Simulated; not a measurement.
## 1T-MnSe2 monolayer in a perpendicular field

Aim: how the 1T-MnSe2 monolayer screens a field along its normal, and what the field does to its bands. A positive field points along +c.

Program: an electronic-structure code. Level of theory: plane-wave DFT, PBE-D3(BJ), built-in PAW (set soft_1); PAW set soft_1. Results are calculated unless marked as measured.

## 1. Set-up

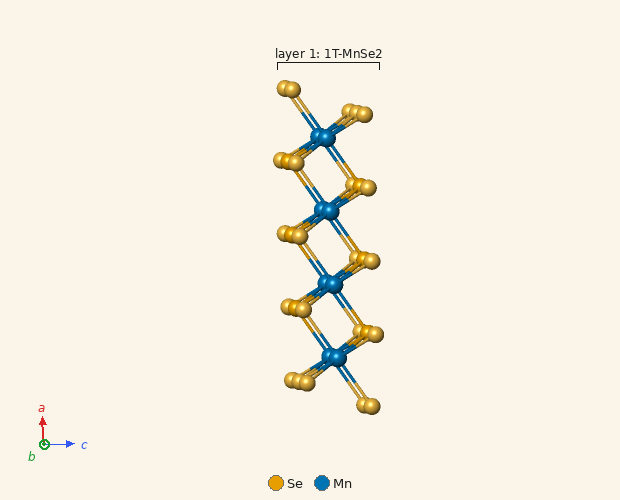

The cell as given, from the side, with the c axis across the page (selenium orange, manganese blue). 3×1×1 cells are drawn. Some periodic images of atoms are drawn too.

The cell holds 3 atoms: 2 Se and 1 Mn. Its edges and angles: a = 3.490 Å, b = 3.490 Å, c = 36.761 Å, α = 90.0°, β = 90.0°, γ = 120.0°. Vacuum lies along c.

## 2. Relaxation

The starting cell is a guess, so the in-plane lattice and the atoms are relaxed first, with the slab cut off from its images along the normal.

Input file input.yaml:

```yaml
crystal:
  lattice:
    - [3.49, 0.0, 0.0]
    - [-1.745, 3.0224286592, 0.0]
    - [0.0, 0.0, 36.7606346602]
  atoms:
    - { symbol: Se, position: [0.6666666667, 0.3333333333, 0.46109106] }
    - { symbol: Mn, position: [0.0, 0.0, 0.5], spin: 4.0 }
    - { symbol: Se, position: [0.3333333333, 0.6666666667, 0.53890894] }
  periodic: [true, true, false]
magnetization:
  spin_polarized: true
kpoints:
  mp_grid: { grid: [12, 12, 1] }
hamiltonian:
  xc: pbe
  dispersion: d3bj
  pseudopotentials: { kind: paw, paw: { folder: soft_1 } }
scf:
  occupations: { method: fermi_dirac, width: 0.05 }
  convergence: { dr2_threshold: 1.0e-09 }
relax:
  f_tol: 0.004
  max_steps: 90
  cell: {}
output:
  write_potential: true
  write_density: true
  volumetric_format: npy
```

The run is started by

```console
$ dft run input.yaml --threads 2 --pin off --max-ram 3072MiB --backend cpu --events-out ev --progress --plain --runs-dir out
```

Numbers of over 12 decimals in the logs are rounded to 6 here.

What it wrote:

```text
Warning: relax.cell: scf.convergence.dr2_threshold = 1e-9 eV is looser than the 1.81382946542e-10 eV advised for a relaxation that steers and ends on the stress (1e-10 eV for each atom of the cell: 3, times the square of relax.cell.stress_2d_tol = 0.05 N/m over 12.9 Å (the atoms' height at the walk's start and 5 Å past either face), 3.888e-2 GPa, over a crystal's default 0.05). What an SCF threshold leaves in a stress goes as its square root, and in the free energy as the threshold itself, and one threshold admits the most on a small cell: [figures from the program's tests cut] Set scf.convergence.dr2_threshold to 1.81382946542e-10 eV or tighter. [rest of the remark cut]
Engine: dft, aarch64-unknown-linux-gnu
Pseudopotentials: kind: paw
Pseudopotential: Se, paw, valence charge 16, recommended cutoff 420 eV (normal), soft_1/Se.paw
Pseudopotential: Mn, paw, valence charge 15, recommended cutoff 420 eV (normal), soft_1/Mn.paw
Functional definition: PBE
  parameter kappa = 0.804
  parameter beta = 0.066725
  exchange = pbe_x(kappa = kappa, mu = beta*pi^2/3)
  correlation = pbe_c(beta = beta)
Crystal: 3 atoms, lattice volume = 387.761 Å³
Basis set: ecut = 420 eV, 7569 PW (Γ), exchange–correlation on 48×48×500 points (8 copies of the dense FFT grid, shifted against one another)
Bands: 31, of which v1, the nominal top of the filled ones, is band 24 counted from 1 (23 counted from 0)
Symmetry: 12 space group operations
Space group: P-3m1 (ITA 164), of the structure as read, at distance tolerance 7.3e-5 Å
Magnetic group: BNS 164.85 (UNI 1315), of the structure as read, at distance tolerance 7.3e-5 Å
k-points: 19 of 144
Non-local potential: Se, projectors of the file, l = 0: 2, l = 1: 2, l = 2: 3, l = 3: 1
Non-local potential: Mn, projectors of the file, l = 0: 3, l = 1: 2, l = 2: 3, l = 3: 1
PAW form: soft (Blöchl's): semilocal exchange-correlation on the pseudo side does not see the compensation charge
PAW one-centre angular grid: Se, 590 points (default); XC on 64 Gauss nodes
PAW one-centre angular grid: Mn, 590 points (default); XC on 64 Gauss nodes
Initial density: superposition of atomic densities (neutral atoms: chi_scale 0, normalization atom)
Starting moments: Σ|m| = 4 μB on 1 of 3 sites
Initial wavefunctions: pseudopotential atomic-orbital guess
Functional: x = pbe(κ = 0.804, μ = 0.219515), c = pbe(β = 0.066725)
iter 1 solved again at ethr=1.56e-3 eV; its pass at ethr=3.10e-3 eV (dr2=7.35e-1 eV) is discarded
SCF iter   1: F=—  HF=-14838.912369 eV  |F-HF|=—  |Δ(HF+E_count)|=         —  Δρ=1.31e-2 (↑1.31e-2 ↓8.45e-3)  dr2=7.54e-1  dr2_m=2.70e-1  M=3.024 μB ∫|m|=3.900 μB  β_m=0.30  ethr=1.56e-3  ⟨swp⟩=2.0  Hψ=10072  notcnv=0
Mixer restart at iter 1: flushing history
preconditioner: auto → LDOS  [metal: Δε(μ)=0.061 eV  Ē_g=9.673 eV  σ=0.050 eV  W_gap=0.30  n_scr=22 (ndim 8)  ℏωp=8.2 eV  f_vac=0.813  D(μ)=0.49/eV (n_scr^D=4)]
spin=Collinear: LDOS preconditioning applied to the charge; magnetization (m = ρ↑ − ρ↓) channel mixes plain (no charge-response kernel on spin).
SCF iter   2: F=—  HF=-14838.823739 eV  |F-HF|=—  |Δ(HF+E_count)|=   8.86e-2  Δρ=7.59e-3 (↑7.59e-3 ↓6.48e-3)  dr2=1.55e-1  dr2_m=1.33e-1  M=3.024 μB ∫|m|=3.854 μB  β_m=0.49  ethr=1.56e-3  ⟨swp⟩=4.0  Hψ=2422  notcnv=0  defer=20
SCF iter   3: F=—  HF=-14839.098002 eV  |F-HF|=—  |Δ(HF+E_count)|=         —  Δρ=7.93e-3 (↑7.06e-3 ↓7.93e-3)  dr2=3.98e-2  dr2_m=1.95e-1  M=2.870 μB ∫|m|=3.416 μB  β_m=0.49  ethr=3.30e-4  ⟨swp⟩=4.6  Hψ=2381  notcnv=0  defer=34
SCF iter   4: F=—  HF=-14839.150373 eV  |F-HF|=—  |Δ(HF+E_count)|=   5.24e-2  Δρ=4.64e-3 (↑4.64e-3 ↓3.42e-3)  dr2=3.89e-3  dr2_m=5.70e-2  M=2.869 μB ∫|m|=3.350 μB  β_m=0.66  ethr=8.46e-5  ⟨swp⟩=3.9  Hψ=2696  notcnv=0  defer=47
SCF iter   5: F=—  HF=-14839.148251 eV  |F-HF|=—  |Δ(HF+E_count)|=   2.12e-3  Δρ=1.28e-3 (↑5.17e-4 ↓1.28e-3)  dr2=1.10e-2  dr2_m=2.08e-3  M=2.853 μB ∫|m|=3.280 μB  β_m=0.67  ethr=8.29e-6  ⟨swp⟩=3.1  Hψ=2802  notcnv=0  defer=50
SCF iter   6: F=—  HF=-14839.148344 eV  |F-HF|=—  |Δ(HF+E_count)|=   9.24e-5  Δρ=3.51e-4 (↑2.71e-4 ↓3.51e-4)  dr2=8.82e-4  dr2_m=2.39e-4  M=2.851 μB ∫|m|=3.262 μB  β_m=0.70  ethr=8.29e-6  ⟨swp⟩=3.9  Hψ=2832  notcnv=0  defer=53
SCF iter   7: F=—  HF=-14839.148945 eV  |F-HF|=—  |Δ(HF+E_count)|=   6.01e-4  Δρ=9.82e-5 (↑6.40e-5 ↓9.82e-5)  dr2=2.18e-5  dr2_m=2.05e-5  M=2.849 μB ∫|m|=3.254 μB  β_m=0.79  ethr=1.88e-6  ⟨swp⟩=3.0  Hψ=1949  notcnv=0  defer=54
SCF iter   8: F=—  HF=-14839.148989 eV  |F-HF|=—  |Δ(HF+E_count)|=   4.42e-5  Δρ=2.22e-5 (↑7.62e-6 ↓2.22e-5)  dr2=4.46e-6  dr2_m=4.67e-7  M=2.848 μB ∫|m|=3.251 μB  β_m=0.76  ethr=4.63e-8  ⟨swp⟩=4.2  Hψ=2895  notcnv=0  defer=54
SCF iter   9: F=—  HF=-14839.148991 eV  |F-HF|=—  |Δ(HF+E_count)|=   1.57e-6  Δρ=1.28e-5 (↑2.80e-6 ↓1.28e-5)  dr2=1.55e-6  dr2_m=1.14e-7  M=2.848 μB ∫|m|=3.252 μB  β_m=0.70  ethr=9.49e-9  ⟨swp⟩=3.2  Hψ=2265  notcnv=0  defer=54
SCF iter  10: F=—  HF=-14839.148991 eV  |F-HF|=—  |Δ(HF+E_count)|=   2.47e-7  Δρ=3.15e-6 (↑1.07e-6 ↓3.15e-6)  dr2=8.93e-8  dr2_m=5.23e-9  M=2.848 μB ∫|m|=3.252 μB  β_m=0.73  ethr=3.29e-9  ⟨swp⟩=2.2  Hψ=1518  notcnv=0  defer=54
SCF iter  11: F=—  HF=-14839.148991 eV  |F-HF|=—  |Δ(HF+E_count)|=   4.17e-8  Δρ=4.09e-7 (↑3.91e-7 ↓4.09e-7)  dr2=1.65e-9  dr2_m=1.08e-10  M=2.848 μB ∫|m|=3.252 μB  β_m=0.68  ethr=1.90e-10  ⟨swp⟩=2.8  Hψ=2111  notcnv=0  defer=54
SCF iter  12: F=-14839.148991 eV  HF=-14839.148991 eV  |F-HF|=2.24e-9  |Δ(HF+E_count)|=   7.49e-9  Δρ=1.94e-7 (↑1.26e-7 ↓1.94e-7)  dr2=4.29e-10  dr2_m=2.37e-11  M=2.848 μB ∫|m|=3.252 μB  ethr=2.13e-12  ⟨swp⟩=8.2  Hψ=7921  notcnv=0
SCF 1 converged in 12 iterations: F = -14839.148991 eV  dr2 = 4.29e-10
  greatest PAW one-centre occupation: 1.000 electrons in one spin orbital (limit 2), on the Mn atom at site 1 (counted from 0), in its partial waves of l = 1
relax step   1: F+E_penalty+E_count = -14839.14899087 eV  Δ(F+E_penalty+E_count) = +0.000e0 eV  max|allowed force component| = 7.722e-2 eV/Å  Δτ_max = 0.0000 Å  P = -1.075 N/m  Ω = 387.761 Å³  fix = [c, alpha, beta]  reactions: c -0.000 N/m  (12 SCF iters, accepted)
Crystal: 3 atoms, lattice volume = 382.034 Å³
Basis set: ecut = 420 eV, 7449 PW (Γ), exchange–correlation on 48×48×500 points (8 copies of the dense FFT grid, shifted against one another)
Initial density: handed on by an earlier stage of this run
Starting moments: Σ|m| = 4 μB on 1 of 3 sites; this step starts from the density that it was given
Initial wavefunctions: those handed on with the density
iter 1 solved again at ethr=1.08e-6 eV; its pass at ethr=3.10e-3 eV (dr2=5.08e-4 eV) is discarded
[...]
relax step   5: F+E_penalty+E_count = -14839.16457142 eV  Δ(F+E_penalty+E_count) = -1.231e-3 eV  max|allowed force component| = 1.501e-5 eV/Å  Δτ_max = 0.0089 Å  P = +0.004 N/m  Ω = 370.297 Å³  energy of the carried Pulay correction = +1.583e-3 eV  fix = [c, alpha, beta]  reactions: c +0.000 N/m  (8 SCF iters, accepted)
Initial wavefunctions: pseudopotential atomic-orbital guess (no wavefunctions were taken with the density)
iter 1 solved again at ethr=5.56e-7 eV; its pass at ethr=3.10e-3 eV (dr2=2.61e-4 eV) is discarded
SCF iter   1: F=—  HF=-14839.163219 eV  |F-HF|=—  |Δ(HF+E_count)|=         —  Δρ=2.30e-5 (↑1.85e-5 ↓2.30e-5)  dr2=4.17e-6  dr2_m=6.84e-8  M=2.686 μB ∫|m|=3.074 μB  β_m=0.65  ethr=5.56e-7  ⟨swp⟩=5.6  Hψ=11537  notcnv=0
preconditioner: auto → LDOS  [metal: Δε(μ)=0.147 eV  Ē_g=9.174 eV  σ=0.050 eV  W_gap=0.48  n_scr=16 (ndim 8)  ℏωp=8.4 eV  f_vac=0.815  D(μ)=1.37/eV (n_scr^D=8)]
spin=Collinear: LDOS preconditioning applied to the charge; magnetization (m = ρ↑ − ρ↓) channel mixes plain (no charge-response kernel on spin).
SCF iter   2: F=—  HF=-14839.163130 eV  |F-HF|=—  |Δ(HF+E_count)|=   8.92e-5  Δρ=1.51e-5 (↑1.51e-5 ↓8.14e-6)  dr2=1.29e-6  dr2_m=7.20e-8  M=2.686 μB ∫|m|=3.074 μB  β_m=0.56  ethr=8.88e-9  ⟨swp⟩=3.0  Hψ=2316  notcnv=0
SCF iter   3: F=—  HF=-14839.163130 eV  |F-HF|=—  |Δ(HF+E_count)|=   1.09e-7  Δρ=3.14e-6 (↑2.81e-6 ↓3.14e-6)  dr2=9.60e-8  dr2_m=5.51e-9  M=2.686 μB ∫|m|=3.074 μB  β_m=0.53  ethr=2.74e-9  ⟨swp⟩=3.0  Hψ=1820  notcnv=0
SCF iter   4: F=—  HF=-14839.163130 eV  |F-HF|=—  |Δ(HF+E_count)|=   3.27e-7  Δρ=2.31e-6 (↑2.31e-6 ↓1.28e-6)  dr2=9.49e-9  dr2_m=7.42e-9  M=2.686 μB ∫|m|=3.074 μB  β_m=0.62  ethr=2.04e-10  ⟨swp⟩=3.0  Hψ=2535  notcnv=0
SCF iter   5: F=—  HF=-14839.163130 eV  |F-HF|=—  |Δ(HF+E_count)|=   2.20e-7  Δρ=4.66e-7 (↑4.66e-7 ↓3.16e-7)  dr2=6.91e-10  dr2_m=2.46e-10  M=2.686 μB ∫|m|=3.074 μB  β_m=0.61  ethr=2.02e-11  ⟨swp⟩=4.0  Hψ=2781  notcnv=0
iter 6 met the thresholds in force, and the SCF goes on: an eigenvalue changes by 3.73 meV, over its tolerance of 0.06 meV (output.eigenvalues, Limitations)
SCF iter   6: F=-14839.163130 eV  HF=-14839.163130 eV  |F-HF|=2.82e-9  |Δ(HF+E_count)|=   3.56e-8  Δρ=2.21e-7 (↑7.65e-8 ↓2.21e-7)  dr2=2.71e-10  dr2_m=3.76e-11  M=2.686 μB ∫|m|=3.074 μB  β_m=0.68  ethr=1.47e-12  ⟨swp⟩=12.5  Hψ=9009  notcnv=0
iter 7 met the thresholds in force, and the SCF goes on: an eigenvalue changes by 0.68 meV, over its tolerance of 0.06 meV (output.eigenvalues, Limitations)
SCF iter   7: F=-14839.163130 eV  HF=-14839.163130 eV  |F-HF|=2.00e-10  |Δ(HF+E_count)|=   2.58e-9  Δρ=1.84e-7 (↑7.53e-8 ↓1.84e-7)  dr2=3.74e-10  dr2_m=1.23e-11  M=2.686 μB ∫|m|=3.074 μB  β_m=1.00  ethr=1.00e-12  ⟨swp⟩=7.8  Hψ=6259  notcnv=0
Mixer restart at iter 7: flushing history
iter 8 met the thresholds in force, and the SCF goes on: an eigenvalue changes by 0.10 meV, over its tolerance of 0.06 meV (output.eigenvalues, Limitations)
SCF iter   8: F=-14839.163130 eV  HF=-14839.163130 eV  |F-HF|=1.75e-10  |Δ(HF+E_count)|=  4.66e-10  Δρ=7.82e-8 (↑7.82e-8 ↓7.00e-8)  dr2=1.74e-10  dr2_m=1.48e-13  M=2.686 μB ∫|m|=3.074 μB  β_m=1.00  ethr=1.00e-12  ⟨swp⟩=7.8  Hψ=6392  notcnv=0  κ⁻¹=1.0e0(r=1)
SCF iter   9: F=-14839.163130 eV  HF=-14839.163130 eV  |F-HF|=2.29e-10  |Δ(HF+E_count)|=  1.27e-10  Δρ=8.94e-8 (↑3.97e-8 ↓8.94e-8)  dr2=8.28e-11  dr2_m=2.61e-12  M=2.686 μB ∫|m|=3.074 μB  ethr=1.00e-12  ⟨swp⟩=6.5  Hψ=5933  notcnv=0
SCF 6 converged in 9 iterations: F = -14839.163130 eV  dr2 = 8.28e-11
relax step   6: F+E_penalty+E_count = -14839.16313020 eV  Δ(F+E_penalty+E_count) = +1.441e-3 eV  max|allowed force component| = 9.024e-4 eV/Å  Δτ_max = 0.0000 Å  P = -0.002 N/m  Ω = 370.297 Å³  fix = [c, alpha, beta]  reactions: c -0.000 N/m  stress off target by 2.36e-3 N/m on what of the cell is left free  SCF on the basis re-selected at this cell (its energy is not comparable with the rows above)  (9 SCF iters)
basis re-selected at this cell: Δ(F+E_penalty+E_count) = +1.441e-3 eV, ΔP = -0.007 N/m vs the last step (what re-selecting the basis moved, of the pressure what is left beyond the Pulay correction that the steps carried, after the strain that the cell walked since its last selection, with what the two solves' SCF thresholds leave and, on support functions, any second-order correction that the steps lacked; it is no m [...]
WARN: The output density's exchange-correlation potential varies sharply where the density is thin. Do not read a vacuum level from v_tot or v_xc, or from such a field of the output density. On a cell that repeats whose density bears no net charge and no dipole along the vacuum's axis use v_es (v_loc + v_h of the components); under efield.dipole_correction with no amplitude use v_es + v_field, which holds any externa [...]
SCF converged after 9 iterations
an eigenvalue changed by more than its tolerance at an iteration that met the thresholds in force, so the SCF went on 3 times, its first undamped step at iteration 7: the last check found none over its tolerance
Magnetization: 2.6859 μB (24.8430 up, 22.1570 down)
Absolute magnetization: 3.0708 μB (∫|ρ↑−ρ↓|, with the PAW one-centre terms)
Spin contamination: 0.1368 ħ² per cell (⟨S²⟩ above its minimum at these occupations)
Per-site moments (μB) at R_I (Å): [(-0.061642, 1.011024), (2.677907, 1.011024), (-0.061642, 1.011024)]
Free energy (F): -14839.163130 eV
Harris-Foulkes:  -14839.163130 eV  (|F-HF|=2.29e-10)
Internal energy: -14839.152093 eV  (E = F + TS)
E sigma→0 (E₀):  -14839.157611 eV
Entropy (-TS):   -0.011037 eV (-3.679 meV/atom)
Fermi energy:    -4.994820 eV
--- Per-component energies (eV) ---
  E_band       = -1739.602271
  E_kinetic    = 538.783232
  E_local      = -160252.339662  (includes V_loc(G=0)·N_el)
  E_nonlocal   = -251.038781
  E_hartree    = 79635.188702
  E_xc         = -279.274185
  E_vxc        = -320.158693  (∫ρ·V_xc dr)
  E_paw        = -5587.116580  (= ΣΔE_a)
  E_vpaw       = -725.226268  (= ΣTr[D̂ρ^β])
  E_aug_tail   = -0.000583  (compensation charges beyond the density's cutoff)
  E_ewald      = 71357.379164
  E_disp       = -0.733399  (pairwise vdW)
  E_smearing   = -0.011037  (= −TS)
  E_closure    = 0.000000  (closes the sum)
  Σ components = -14839.163130   (vs F -14839.163130, Δ=0.00e0)
--- Forces (eV/Å), atoms counted from 1 ---
  atom   1  Se     0.00000000     0.00000000    -0.00090236
  atom   2  Mn    -0.00000000     0.00000000     0.00000000
  atom   3  Se     0.00000000    -0.00000000     0.00090236
  max |Σ_I F_I| component: 1.16e-18 eV/Å
--- 2D stress c σ (N/m, compression-positive) ---
       -0.002363      -0.000000      -0.000000
       -0.000000      -0.002363      -0.000000
       -0.000000      -0.000000      -0.000000
  P = ½ c Tr σ = -0.0024 N/m
--- Band table (eV; the first three rows and the last of 38) ---
  k-point 0 ↑: bands = [... 20 lower, -7.5578, -7.0366, -6.6865, -4.5262, -4.5262, -2.8513, -2.8513, -0.7739, ... 3 higher]
  k-point 1 ↑: bands = [... 20 lower, -7.6109, -7.0922, -6.5136, -4.9459, -4.6060, -3.3579, -2.9421, -0.6055, ... 3 higher]
  k-point 2 ↑: bands = [... 20 lower, -7.7307, -7.2459, -6.2347, -5.6784, -4.8655, -4.2130, -3.1144, -0.2089, ... 3 higher]
  k-point 18 ↓: bands = [... 20 lower, -7.6020, -7.6020, -4.2447, -3.9571, -3.9571, -3.1452, -3.1452, 1.2482, ... 3 higher]
  the weakly bound empty levels are not read free of the cell's end (no_gap_told)
--- Relaxed structure (5 steps of the walk, 5 accepted, 1 SCFs on fresh bases) ---
  F+E_penalty+E_count = -14839.16313020 eV   max|allowed force component| = 9.024e-4 eV/Å   (the final SCF, on the basis selected at the relaxed cell)
  cell:  # Å, volume = 370.2966 Å³
    - [3.410500, 0, 0]
    - [-1.705250, 2.953580, 0]
    - [0, 0, 36.7606346602]
  atoms:
    - { symbol: Se, position: [0.666667, 0.333333, 0.460298] }
    - { symbol: Mn, position: [0, 0, 0.5] }
    - { symbol: Se, position: [0.333333, 0.666667, 0.539702] }
```

Elapsed: 1.7 min, on 2 threads of Arm Neoverse V1, shared host; peak memory 0.81 GiB.

Relaxation path:

```tsv
step	energy less that of the first step (eV)	largest force component (eV/Å)	volume (Å³)
1	0.0000	0.0772	387.76
2	-0.0083	0.0200	382.03
3	-0.0135	0.1394	367.50
4	-0.0143	0.1165	369.35
5	-0.0156	0.0000	370.30
6*	-0.0141	0.0009	370.30
```

Relaxation steps marked * repeat the geometry before them on a plane-wave basis chosen anew for their cell, so energy and pressure can jump there.

Forces are held to the 12 operations that the run works with; a distortion that breaks them can't arise in this run.

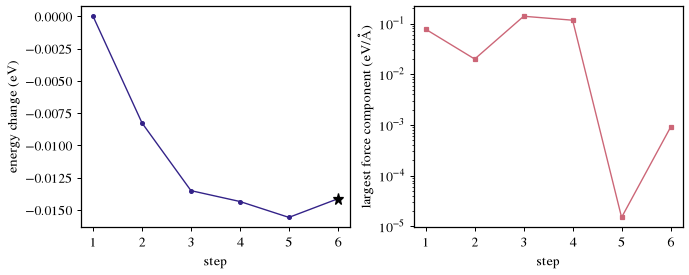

Energy and largest force along the relaxation. Stars mark steps on a basis chosen anew.

```tsv
cell as run	before	after	change
a (Å)	3.490	3.411	-2.3 %
b (Å)	3.490	3.411	-2.3 %
```

The atoms that moved most (Å, along periodic axes as changes of fractional coordinates times the final cell, across vacuum about the mean position):

```tsv
atom	dx	dy	dz	length
Se1	0.000	0.000	-0.029	0.029
Se3	0.000	0.000	0.029	0.029
```

The relaxed structure:

```xyz
3
Lattice="3.4105 0.0000 0.0000 -1.7053 2.9536 0.0000 0.0000 0.0000 36.7606" Properties=species:S:1:pos:R:3
Se    1.7053    0.9845   16.9208
Mn    0.0000    0.0000   18.3803
Se    0.0000    1.9691   19.8398
```

Numbers from this step:

```
energy at zero smearing : -14839.1576 eV
total moment            : 2.686 μB
site moments            : -0.06164, 2.678, -0.06164 μB
```

Site moment by atom:

```tsv
atom	site moment (μB)
Se1	-0.06
Mn2	2.68
Se3	-0.06
```

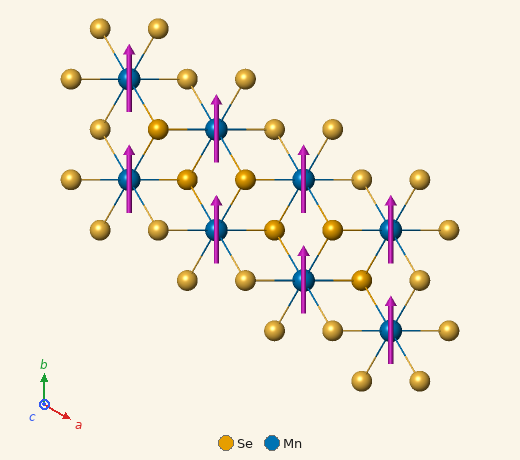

Site moment as arrows, the longest 2.68 μB. Up and down stand for the sign. Arrows give size and sign along the axis of quantisation, drawn up and down the page. 3×1×1 cells are drawn. Some periodic images of atoms are drawn too.

The lattice constant a goes from 3.490 to 3.411 Å.

(Continued in part 2 of 2.)

[Logs are printed without paths, hosts, clocks, repeated set-up lines and the standing remarks that a program may print on its own settings, such as how far it seeks lower states.]

[Hosts, paths, dates, database ids (printed as entryN), source tags and the programs' standing remarks are cut or masked in the printed files.]

[Maps of the electrostatic potential energy from the program leave out the sawtooth potential of an applied field or a dipole correction, so their vacuum need not be flat; planar profiles and work functions include it.]
